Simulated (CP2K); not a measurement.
**C3H8O2 (2-methoxyethanol): PBE/DZVP-MOLOPT-SR-GTH (core potential)**

Aim: the vertical ionisation energy of C3H8O2 (2-methoxyethanol) at PBE/DZVP-MOLOPT-SR-GTH (core potential), from 2 runs. 

The calculation is run with CP2K 2026.2.

2 further runs of the same task are left out: 1 that didn't finish, 1 set aside as unsound or not needed.

### 1 The molecule

C3H8O2 has 13 atoms, charge 0, and is taken as a singlet. As SMILES, `COCCO`. The coordinates come from a PBE0-D4/def2-TZVP relaxation. This is a higher conformer, about 14 kJ/mol above the lowest found by a separate search.

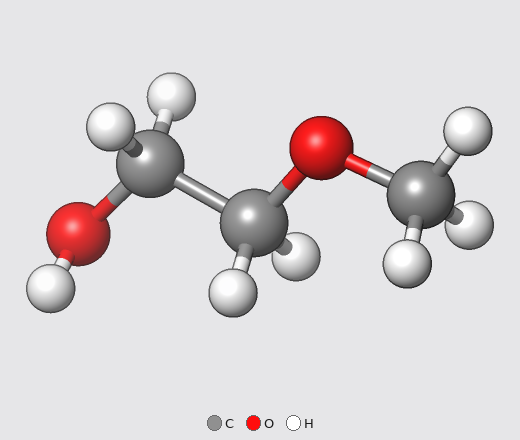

Viewed from a chosen angle; carbon grey, oxygen red, hydrogen white.

### 2 A single-point energy at PBE/DZVP-MOLOPT-SR-GTH (core potential)

qs.inp

```
&GLOBAL
    PROJECT_NAME qs
    RUN_TYPE ENERGY
    PRINT_LEVEL MEDIUM
&END GLOBAL

&FORCE_EVAL
    METHOD QUICKSTEP
    &DFT
        BASIS_SET_FILE_NAME BASIS_MOLOPT
        POTENTIAL_FILE_NAME GTH_POTENTIALS
        CHARGE 0
        MULTIPLICITY 1
        &QS
            METHOD GPW
            EPS_DEFAULT 1.0E-10
        &END QS
        &MGRID
            CUTOFF 400
            REL_CUTOFF 50
            NGRIDS 4
        &END MGRID
        &POISSON
            PERIODIC NONE
            POISSON_SOLVER MULTIPOLE
        &END POISSON
        &SCF
            SCF_GUESS ATOMIC
            EPS_SCF 1.0E-06
            MAX_SCF 150
            ADDED_MOS 10
            &DIAGONALIZATION
                ALGORITHM STANDARD
            &END DIAGONALIZATION
            &MIXING
                METHOD DIRECT_P_MIXING
                ALPHA 0.4
            &END MIXING
        &END SCF
        &XC
            &XC_FUNCTIONAL PBE
            &END XC_FUNCTIONAL
        &END XC
        &PRINT
            &MOMENTS
                PERIODIC F
                REFERENCE COM
                MAX_MOMENT 1
            &END MOMENTS
            &MO ON
                ENERGIES T
                OCCUPATION_NUMBERS T
                NDIGITS 6
                &EACH
                    QS_SCF 0
                &END EACH
                ADD_LAST NUMERIC
            &END MO
            &HIRSHFELD OFF
            &END HIRSHFELD
        &END PRINT
    &END DFT
    &SUBSYS
        &CELL
            ABC [angstrom] 11.1 11.2 10.1
            PERIODIC NONE
        &END CELL
        &COORD
            SCALED T
            C    0.63138288   0.61481250   0.58496535
            O    0.51085135   0.59039286   0.55439109
            C    0.49839189   0.49603571   0.46451980
            C    0.36560811   0.47860714   0.43610396
            O    0.34594144   0.38523214   0.34503465
            H    0.63255405   0.68889286   0.65496535
            H    0.67573423   0.53731250   0.63058911
            H    0.68274324   0.64027679   0.49635149
            H    0.53688739   0.41320536   0.50605446
            H    0.54657207   0.51479464   0.37159901
            H    0.31725676   0.46402679   0.52949010
            H    0.32913964   0.55946429   0.39099505
            H    0.36759910   0.31110714   0.38650000
        &END COORD
        &KIND C
            BASIS_SET DZVP-MOLOPT-SR-GTH-q4
            POTENTIAL GTH-PBE-q4
        &END KIND
        &KIND O
            BASIS_SET DZVP-MOLOPT-SR-GTH-q6
            POTENTIAL GTH-PBE-q6
        &END KIND
        &KIND H
            BASIS_SET DZVP-MOLOPT-SR-GTH-q1
            POTENTIAL GTH-PBE-q1
        &END KIND
    &END SUBSYS
&END FORCE_EVAL
```

Command:

```console
$ OMP_NUM_THREADS=1 cp2k.psmp qs.inp > qs.out
```

Output:

```text
CP2K| version string:                                       CP2K version 2026.2
[...]
 GLOBAL| Method name                                                        CP2K
[...]
 GLOBAL| Run type                                                         ENERGY
[...]
 DFT| Spin restricted Kohn-Sham (RKS) calculation                            RKS
 DFT| Multiplicity                                                             1
[...]
 DFT| Charge                                                                   0
[...]
 FUNCTIONAL| PBE:
 QS| Method:                                                                 GPW
[...]
 QS| Density cutoff [a.u.]:                                                200.0
[...]
 QS| Relative density cutoff [a.u.]:                                        25.0
[...]
                             - Atoms:                                         13
[...]
                             - Spherical basis functions:                    105
[...]
 Number of electrons:                                                         32
[...]
     1 P_Mix/Diag. 0.40E+00    1.6     0.92721150       -52.7937338356 -5.28E+01
[...]
    14 DIIS/Diag.  0.25E-06    1.8     0.00000046       -53.8422083698 -2.26E-12
  *** SCF run converged in    14 steps ***
[...]
  Overlap energy of the core charge distribution:               0.00000185701776
  Self energy of the core charge distribution:               -134.34122960924850
  Core Hamiltonian energy:                                     40.56949358002527
  Hartree energy:                                              55.12759301525849
  Exchange-correlation energy:                                -15.19806721287827
  Total energy:                                               -53.84220836982525
[...]
                     Mulliken Population Analysis
 #  Atom  Element  Kind  Atomic population                           Net charge
       1     C        1          4.174361                             -0.174361
       2     O        2          6.147946                             -0.147946
       3     C        1          4.111957                             -0.111957
       4     C        1          4.098666                             -0.098666
       5     O        2          6.209005                             -0.209005
       6     H        3          0.914217                              0.085783
       7     H        3          0.919985                              0.080015
       8     H        3          0.919141                              0.080859
       9     H        3          0.915982                              0.084018
      10     H        3          0.909801                              0.090199
      11     H        3          0.910438                              0.089562
      12     H        3          0.904837                              0.095163
[...]
  Dipole moment [Debye]
    X=  0.1494956E+01 Y= -0.7438814E+00 Z=  0.9913219E+00  Total=      1.9418988
 ENERGY| Total FORCE_EVAL ( QS ) energy [hartree]            -53.842208369825251
[...]
```

It took 26 s on 1 thread of Arm Neoverse V1, shared host; peak memory 0.91 GiB.

### 3 The doublet cation at the same level

run.inp

```
&GLOBAL
   PROJECT_NAME run
   RUN_TYPE ENERGY
   PRINT_LEVEL MEDIUM
&END GLOBAL

&FORCE_EVAL
   METHOD QS
   &DFT
      BASIS_SET_FILE_NAME BASIS_MOLOPT
      POTENTIAL_FILE_NAME GTH_POTENTIALS
      CHARGE 1
      MULTIPLICITY 2
      UKS T
      &QS
         METHOD GPW
         EPS_DEFAULT 1.0E-10
      &END QS
      &MGRID
         CUTOFF 400
         REL_CUTOFF 50
         NGRIDS 4
      &END MGRID
      &POISSON
         PERIODIC NONE
         POISSON_SOLVER MULTIPOLE
      &END POISSON
      &SCF
         SCF_GUESS ATOMIC
         EPS_SCF 1.0E-06
         MAX_SCF 30
         &OT ON
            MINIMIZER DIIS
            PRECONDITIONER FULL_ALL
         &END OT
         &OUTER_SCF
            EPS_SCF 1.0E-06
            MAX_SCF 10
         &END OUTER_SCF
      &END SCF
      &XC
         &XC_FUNCTIONAL PBE
         &END XC_FUNCTIONAL
      &END XC
      &PRINT
         &MOMENTS
            PERIODIC F
            REFERENCE COM
            MAX_MOMENT 1
         &END MOMENTS
         &MO_CUBES
            NLUMO 5
            NHOMO -1
            WRITE_CUBE F
         &END MO_CUBES
         &HIRSHFELD OFF
         &END HIRSHFELD
      &END PRINT
   &END DFT
   &SUBSYS
      &CELL
         ABC [angstrom] 11.1 11.2 10.1
         PERIODIC NONE
      &END CELL
      &COORD
         C      7.008350     6.885900     5.908150
         O      5.670450     6.612400     5.599350
         C      5.532150     5.555600     4.691650
         C      4.058250     5.360400     4.404650
         O      3.839950     4.314600     3.484850
         H      7.021350     7.715600     6.615150
         H      7.500650     6.017900     6.368950
         H      7.578450     7.171100     5.013150
         H      5.959450     4.627900     5.111150
         H      6.066950     5.765700     3.753150
         H      3.521550     5.197100     5.347850
         H      3.653450     6.266000     3.949050
         H      4.080350     3.484400     3.903650
      &END COORD
      &KIND C
         BASIS_SET DZVP-MOLOPT-SR-GTH-q4
         POTENTIAL GTH-PBE-q4
      &END KIND
      &KIND O
         BASIS_SET DZVP-MOLOPT-SR-GTH-q6
         POTENTIAL GTH-PBE-q6
      &END KIND
      &KIND H
         BASIS_SET DZVP-MOLOPT-SR-GTH-q1
         POTENTIAL GTH-PBE-q1
      &END KIND
   &END SUBSYS
&END FORCE_EVAL
```

Command:

```console
$ OMP_NUM_THREADS=1 cp2k.psmp run.inp > run.out
```

Output (excerpt; [...] marks lines left out):

```text
CP2K| version string:                                       CP2K version 2026.2
[...]
 GLOBAL| Method name                                                        CP2K
[...]
 GLOBAL| Run type                                                         ENERGY
[...]
 DFT| Spin unrestricted (spin-polarized) Kohn-Sham calculation               UKS
 DFT| Multiplicity                                                             2
[...]
 DFT| Charge                                                                   1
[...]
 FUNCTIONAL| PBE:
 QS| Method:                                                                 GPW
[...]
 QS| Density cutoff [a.u.]:                                                200.0
[...]
 QS| Relative density cutoff [a.u.]:                                        25.0
[...]
                             - Atoms:                                         13
[...]
                             - Spherical basis functions:                    105
[...]
 Number of electrons:                                                         16
[...]
     1 OT DIIS     0.15E+00    2.8     0.08650936       -49.9205795734 -4.99E+01
[...]
     6 OT DIIS     0.15E+00    3.2     0.00000049       -53.5026556858 -3.70E-09
  *** SCF run converged in     6 steps ***
[...]
  Overlap energy of the core charge distribution:               0.00000185701814
  Self energy of the core charge distribution:               -134.34122960924850
  Core Hamiltonian energy:                                     40.13780073498646
  Hartree energy:                                              55.51653666646662
  Exchange-correlation energy:                                -14.81576533507154
  Total energy:                                               -53.50265568584884
[...]
                     Mulliken Population Analysis
 #  Atom  Element  Kind  Atomic population (alpha,beta) Net charge  Spin moment
       1     C        1         2.039559     2.011582    -0.051141     0.027977
       2     O        2         3.171934     2.738896     0.089170     0.433038
       3     C        1         2.038987     1.991234    -0.030222     0.047753
       4     C        1         2.024089     2.012193    -0.036281     0.011896
[...]
  Dipole moment [Debye]
    X=  0.2533990E+01 Y= -0.7768161E+00 Z=  0.1335258E+01  Total=      2.9677373
[...]
 HOMO - LUMO gap [eV] :    0.011616
 ENERGY| Total FORCE_EVAL ( QS ) energy [hartree]            -53.502655685848836
[...]
```

Wall time 2 min (1 thread of Arm Neoverse V1, shared host); peak memory 1.2 GiB.

### 4 What came out

Level: PBE/DZVP-MOLOPT-SR-GTH (core potential).

```
                                          quantity         value
                      singlet C3H8O2: total energy  -53.84221 Eh
                     singlet C3H8O2: dipole moment        1.94 D
                       singlet C3H8O2: HOMO energy      -5.87 eV
                       singlet C3H8O2: LUMO energy       1.44 eV
                     singlet C3H8O2: HOMO–LUMO gap       7.31 eV
                      doublet cation: total energy  -53.50266 Eh
doublet cation: HOMO energy (highest over α and β)     -12.45 eV
 doublet cation: LUMO energy (lowest over α and β)     -12.44 eV
                              doublet cation: ⟨S²⟩         0.752
vertical ionisation energy (to the doublet cation)      9.240 eV
```

What this shows: The vertical ionisation energy comes to 9.24 eV (891 kJ/mol). The negative HOMO energy of the first species, 5.87 eV, lies 3.37 eV below that difference.
